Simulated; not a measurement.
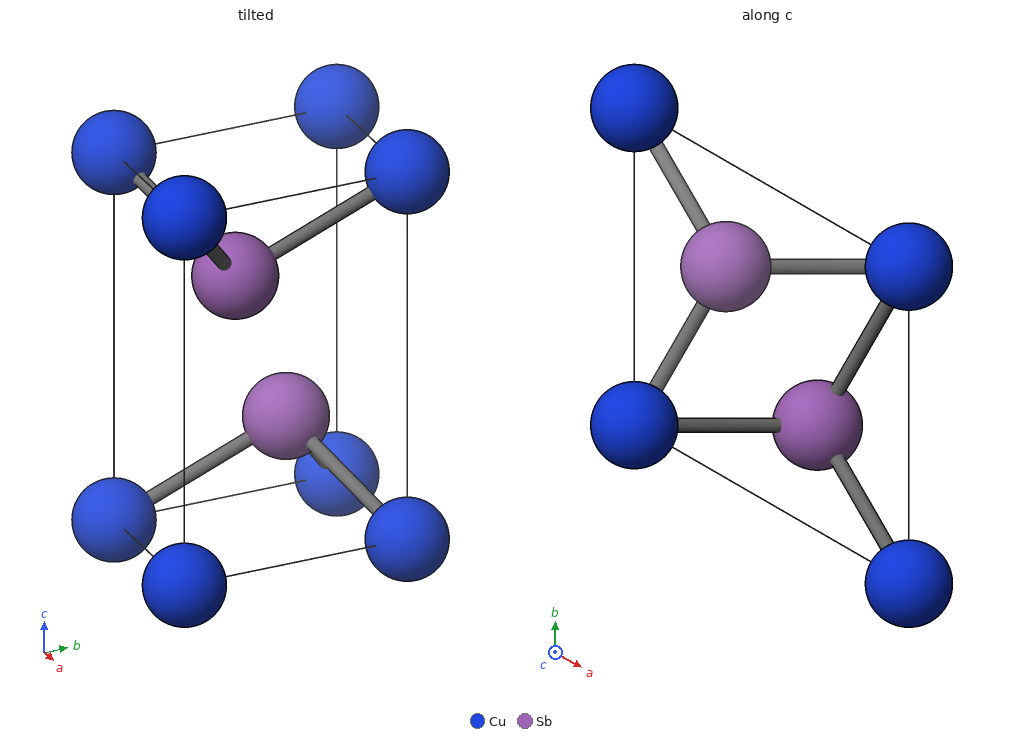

View slightly off an axis and along the c axis, drawn as a ball-and-stick model. Thin lines show the conventional unit cell, with boundary atoms drawn in all their periodic places.

CuSb2, space group P-3m1 (No. 164), a = 4.032 Å, b = 4.032 Å, c = 4.961 Å, α = 90.00°, β = 90.00°, γ = 120.00°. Its origin is a structure type filled with these elements by a generator (whether the compound takes this form wasn't checked). Earlier steps of the study, as a rule a relaxation of our own, may have changed the cell and positions, so they can lie some per cent off the listed ones. The program was used for an electronic-structure calculation on it.

This one geometry was computed with an electronic-structure code (DFT, plane waves, PAW) at four levels of theory: r2SCAN, PBE with spin-orbit coupling, LDA and PBEsol.

**Which level gives the highest pressure at this volume, and what does that say about its equilibrium volume?**

Highest: PBE with spin-orbit coupling (0.1 GPa), which points to the largest equilibrium volume. Lowest, with the smallest volume: LDA (-5.6 GPa). Levels within 0.5 GPa of each other can't be told apart.

**How does the band gap change with the level of theory?**

All levels give a metal.

**Collect the results in a table.**

| level | cutoff (eV) | k-mesh of the run's cell | gap (eV) | pressure (GPa) |
| --- | --- | --- | --- | --- |
| r2SCAN | 500 | 10×10×8 | metal | -1.8 |
| PBE with spin-orbit coupling | 420 | 10×10×8 | metal | 0.1 |
| LDA | 420 | 10×10×8 | metal | -5.6 |
| PBEsol | 420 | 10×10×8 | metal | -3.7 |

Gaps are taken on the k-mesh, the band path or extra points of each run.

Wall-clock times with 3 atoms in the input: LDA single point, 5.5 s; PBEsol single point, 6.4 s; r2SCAN single point, 17 s; PBE single point with spin-orbit coupling, 53 s. They ran on 2 threads of Arm Neoverse V2. Launch command: `dft run input.yaml --threads 2 --pin off --max-ram 2662MiB --backend cpu --events-out ev --progress --plain --runs-dir out`. This isn't a like-for-like benchmark. The hosts were shared with other jobs. The program was a development build.
